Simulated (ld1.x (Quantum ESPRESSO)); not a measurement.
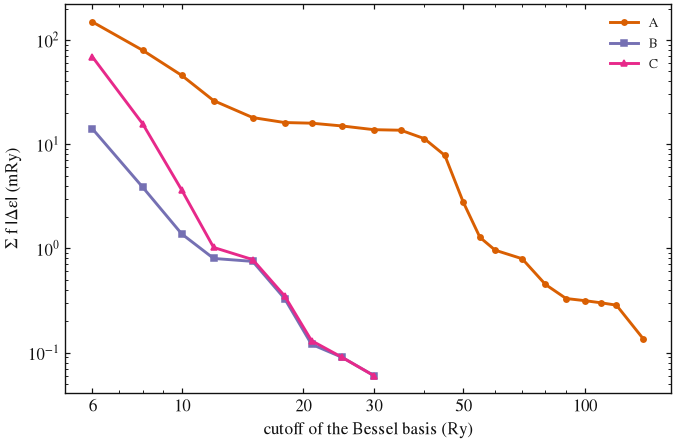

The occupation-weighted error of the valence levels in a spherical-Bessel basis for 3 variants of one potential.

Base settings:

Input of ld1.x (Quantum ESPRESSO) 7.5:

```
&input
   title='Bk', zed=97., rel=1, dft='PZ', iswitch=3,
   config='[Rn] 5f8 6d1 7s1.5 7p0',
   nld=3, rlderiv=4.25, eminld=-3.0, emaxld=5.0, deld=0.02
 /
 &inputp
   pseudotype=2, tm=.true., lloc=0,
   nlcc=.false.,
   file_pseudopw='Bk.UPF', file_wfcaegen='ae.wfc', file_wfcncgen='nc.wfc', file_beta='beta', file_chi='chi'
 /
3
7P  2  1   0.00   0.00  3.50  3.50  0.0
6D  3  2   1.00   0.00  3.90  3.90  0.0
7S  1  0   1.50   0.00  2.80  2.80  0.0
 &test
   configts(1)='6d1 7s1.5 7p0'
 /
```

Launched with:
```bash
ld1.x < Bk.in > Bk.out
```

Functional and relativity: LDA (PZ), scalar-relativistic.

> Match the curves to these variants:
1. base
2. waves 6d (bound): rc 5.78 bohr
3. all radii scaled by 0.73 (s 2.04, p 2.56, d 2.84 bohr)

A = 3, B = 2, C = 1.

Of the 3 potentials behind this page, the base run counted, 1 is unsound (ghost states, missed reference levels or an overlap that isn't positive definite).

Run times: 3 timed runs behind this took 9.7 to 12 s of wall time each, on one thread (processor not recorded).
